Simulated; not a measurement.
# Band gap of SnS (rocksalt (001) film, 3 layers) from density functionals to GW, part 2 of 2

Wanted: a ladder of band gaps for SnS (rocksalt (001) film, 3 layers), from density functionals to G0W0.

Density functionals, hybrids and G0W0, plane waves, PAW. Known limits of the many-body steps: finite bands, screening cutoff and k mesh; no spin-orbit coupling in G0W0; screening cutoff under 40 eV in some runs.

So far. Step 4 (HSE06 on the 4×4×1 mesh): Over mesh and listed points the gap is 0.666 eV, from k = (0.450, 0.000, 0.000) to k = (0.500, 0.000, 0.000). The least direct gap found is 0.680 eV, at k = (0.500, 0.000, 0.000). On the 4×4×1 mesh alone the same run gives 0.680 eV, so that mesh misses an edge of HSE06: 0.680 − 0.666 = +0.014 eV. HSE06 against PBEsol: 0.666 − 0.273 = +0.393 eV. The runs also differ in mesh (6×6×1 and 4×4×1) and occupations, so how much of this comes from the functional alone is not known.

In doubt: masses and optical values from hybrid runs of this build are listed as unsure (step 6), which bears on the screening that GW takes from such a start.

## (6) G0W0@HSE06, 4×4×1 mesh, 214 empty bands, screening to 30 eV, PAW set soft_1 files

This step: G0W0 on HSE06, plane waves, PAW; PAW set soft_1.

Input file input.yaml:

```yaml
crystal:
  lattice:
    - [4.1012193309, 0.0, 0.0]
    - [0.0, 4.1012193309, 0.0]
    - [0.0, 0.0, 34.2]
  atoms:
    - { symbol: Sn, position: [0.0, 0.0, 0.4192898877] }
    - { symbol: S, position: [0.5, 0.5, 0.4193366092] }
    - { symbol: Sn, position: [0.5, 0.5, 0.5] }
    - { symbol: S, position: [0.0, 0.0, 0.5] }
    - { symbol: Sn, position: [0.0, 0.0, 0.5807101123] }
    - { symbol: S, position: [0.5, 0.5, 0.5806633908] }
  periodic: [true, true, false]
kpoints:
  mp_grid: { grid: [4, 4, 1] }
hamiltonian:
  xc: hse06
  pseudopotentials: { kind: paw, paw: { folder: soft_1 } }
scf:
  occupations: { method: fixed }
gw:
  n_empty_bands: 214
  ecut_chi: 30
  qp_bands: [v2, c2]
  qp_kpoints: band_edges
  screening: { model: contour_deformation }
```

Launch:

```bash
dft run input.yaml --threads 8 --pin off --max-ram 17510MiB --backend cpu --events-out ev --progress --plain --runs-dir out
```

Numbers of over 12 decimals in the logs are rounded to 6 here.

Log:

```text
[...]
Crystal: 6 atoms, lattice volume = 575.244 Å³
Basis set: ecut = 420 eV, 11283 PW (Γ)
Bands: 36, of which v1, the nominal top of the filled ones, is band 30 counted from 1 (29 counted from 0)
Symmetry: 16 space group operations
[...]
k-points: 6 of 16
[...]
SCF iter   8: F=-20781.062360 eV  HF=-20781.062360 eV  |F-HF|=1.45e-7  |Δ(HF+E_count)|=   1.58e-5  Δρ=2.16e-5  dr2=1.85e-6  ethr=1.00e-7  ⟨swp⟩=3.5  Hψ=555  notcnv=0  defer=4
[...]
2    31     -3.4889    -7.7560    -3.0202   -11.0727  0.7281    -3.1858    -3.1925  root
     2    32     -3.3575    -8.4845    -2.9356   -11.7811  0.7260    -2.9861    -2.9965  root
     3    29     -5.4802   -15.9471     1.5814   -14.8637  0.7025    -4.9949    -4.9822  root
     3    30     -5.1073   -16.0347     1.4678   -15.1049  0.7126    -4.5826    -4.5692  root
     3    31     -2.6592    -8.2059    -3.0498   -11.6017  0.7157    -2.3041    -2.3132  root
     3    32     -2.4469    -8.1065    -3.0911   -11.5776  0.7197    -2.0539    -2.0668  root
[key lines of the parts left out:]
Free energy (F): -20794.504032 eV
Fermi energy:    -4.168554 eV
```

Wall time 3.9 min (8 threads of Arm Neoverse V1, shared host); peak memory 8.1 GiB; 30 min of CPU time.

Numbers from this step:

```yaml
bands_summed: 244
plane_waves_in_the_screening_matrix: 207
g0w0_gap_over_the_corrected_points: 0.4385 eV
k_of_the_valence_top: 0, -0.5, 0
k_of_the_conduction_bottom: 0, -0.5, 0
starting_gap_on_the_mesh: 0.6796 eV
z_at_the_valence_top: 0.7227
z_at_the_conduction_bottom: 0.7281
least_direct_g0w0_gap_over_the_corrected_points: 0.4385 eV
```

Over 3 of 6 irreducible mesh points the G0W0 gap is 0.438 eV, direct, at k = (0.000, -0.500, 0.000). The HSE06 gap of this run on the mesh is 0.680 eV. The two states that bound the G0W0 gap lie that far apart at the start, so the correction of the gap is 0.438 − 0.680 = −0.242 eV. G0W0@HSE06 against G0W0@PBEsol with 491 bands: 0.438 − 0.257 = +0.181 eV. The runs also differ in empty bands (461 and 214) and screening cutoff (eV) (50.0 and 30), so how much of this comes from the start alone is not known.

## (7) Gap and time by level

Each gap is the least one over the points named; times are wall times on shared hosts, not benchmarks. A G0W0 time includes the run's own self-consistent start. Runs with listed points see these and the mesh alone, so an edge that moves elsewhere is missed. Rows marked * are further runs, not shown as steps, whose inputs differ from the G0W0 step on the same start in the columns given; solver thresholds can differ too. Symmetry makes (0.500, 0.000, 0.000) and (0.000, -0.500, 0.000) one point.

| level | mesh | files, cutoff | bands summed, screening | points | gap (eV) | valence top | conduction bottom | least direct gap (eV) | time |
| --- | --- | --- | --- | --- | --- | --- | --- | --- | --- |
| PBEsol | 6×6×1 | soft_1 PAW, 420 eV | - | mesh and path | 0.273 | (0.450, 0.000, 0.000) | (0.500, 0.000, 0.000) | 0.289 | 6 s |
| PBEsol+SOC | 6×6×1 | soft_1 PAW, 420 eV | - | mesh and listed points | 0.174 | (0.500, 0.000, 0.000) | (0.500, 0.000, 0.000) | 0.174 | 26 s |
| HSE06 | 4×4×1 | soft_1 PAW, 420 eV | - | mesh and listed points | 0.666 | (0.450, 0.000, 0.000) | (0.500, 0.000, 0.000) | 0.680 | 74 s |
| G0W0@PBEsol* | 4×4×1 | soft_1 PAW, 420 eV | 223, 28 eV | 3 of 6 irreducible mesh points | 0.101 | (0.000, -0.500, 0.000) | (0.000, -0.500, 0.000) | 0.101 | 25 s |
| G0W0@PBEsol | 4×4×1 | soft_1 PAW, 420 eV | 491, 50 eV | 3 of 6 irreducible mesh points | 0.257 | (0.000, -0.500, 0.000) | (0.000, -0.500, 0.000) | 0.257 | 79 s |
| G0W0@HSE06 | 4×4×1 | soft_1 PAW, 420 eV | 244, 30 eV | 3 of 6 irreducible mesh points | 0.438 | (0.000, -0.500, 0.000) | (0.000, -0.500, 0.000) | 0.438 | 3.9 min |

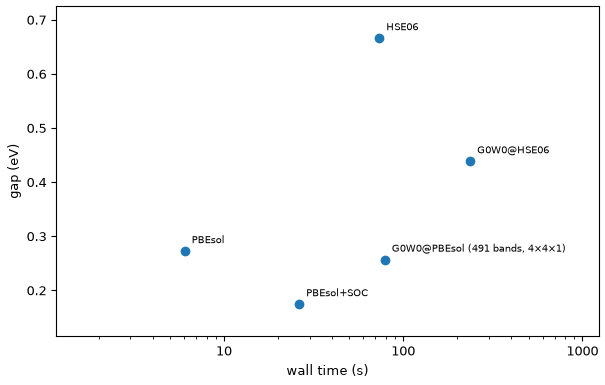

Gap against wall time for the runs shown as steps.

## (8) Summary of results

```yaml
pbesol_over_mesh_and_path: 0.273 eV
pbesol_soc_over_mesh_and_listed_points: 0.174 eV
hse06_over_mesh_and_listed_points: 0.666 eV
g0w0_pbesol_491_bands_4x4x1_over_3_of_6_irreducible_mesh_points: 0.257 eV
g0w0_hse06_over_3_of_6_irreducible_mesh_points: 0.438 eV
known_limits: finite bands, screening cutoff and k mesh; no spin-orbit coupling in G0W0; screening cutoff under 40 eV in some runs
```

In words: The rows run from 0.101 eV (G0W0@PBEsol (223 bands, 4×4×1)) to 0.666 eV (HSE06). They differ in mesh, bands and screening cutoff of G0W0 and the points over which the gap was sought as well as in level, so only pairs that share these are like for like. No two rows share mesh, files, cutoffs and edge points. G0W0@PBEsol (491 bands, 4×4×1) moves the gap of its own start on the mesh by 0.257 − 0.282 = −0.025 eV, between the same two levels. Over mesh and path, PBEsol puts the valence top at k = (0.450, 0.000, 0.000), where no G0W0 correction was computed. The G0W0 gap over the whole zone is therefore not known from this run; at its settings it can only be equal to or under the 0.257 eV found, and no correction is carried over from another point. For the start itself the gap is 0.273 eV over mesh and path and 0.282 eV on the mesh of the G0W0 run, in runs that differ in mesh (6×6×1 and 4×4×1) and occupations. G0W0@HSE06 moves the gap of its own start on the mesh by 0.438 − 0.680 = −0.242 eV, between the same two levels. Over mesh and listed points, HSE06 puts the valence top at k = (0.450, 0.000, 0.000), where no G0W0 correction was computed. The G0W0 gap over the whole zone is therefore not known from this run; at its settings it can only be equal to or under the 0.438 eV found, and no correction is carried over from another point. For the start itself the gap is 0.666 eV over mesh and listed points and 0.680 eV on the mesh of the G0W0 run. What spin-orbit coupling does to the G0W0 levels was not computed, so no sum with the G0W0 gap is formed. For G0W0@PBEsol: from 223 bands and 28 eV to 491 bands and 50 eV the gap moves by 0.257 − 0.101 = +0.156 eV; bands and screening cutoff rise together, so their parts are not told apart. Two runs can't test a law of convergence, so the limit is not known. The other G0W0 rows are shown at one basis each (244 bands), so their distance from the limit is not known here. The G0W0 runs are scalar-relativistic. No pair of G0W0 runs that differ in the mesh alone is shown (4×4×1 is a supercell whose nearest images lie 16 Å apart), so the error from the mesh is not known here. G0W0 is shown with one set of atomic data (soft_1 PAW), so the error from the files is not known here. A screening cutoff under 40 eV is crude: G0W0@HSE06 with 244 bands at 30 eV and G0W0@PBEsol with 223 bands at 28 eV.

[Paths, hosts, dates, memory and timing lines, banners, echoed tables and standing remarks are left out of the program output.]

[Logs are printed without paths, hosts, clocks, repeated set-up lines and the standing remarks that a program may print on its own settings, such as how far it seeks lower states.]

[Runs of the session that timed out or met a known fault of the program may be left out.]

[Cells called generated may have been cut or substituted from an entry of the Crystallography Open Database or the Materials Project.]

[Hosts, paths, dates, database ids (printed as entryN), source tags and the programs' standing remarks are cut or masked in the printed files.]
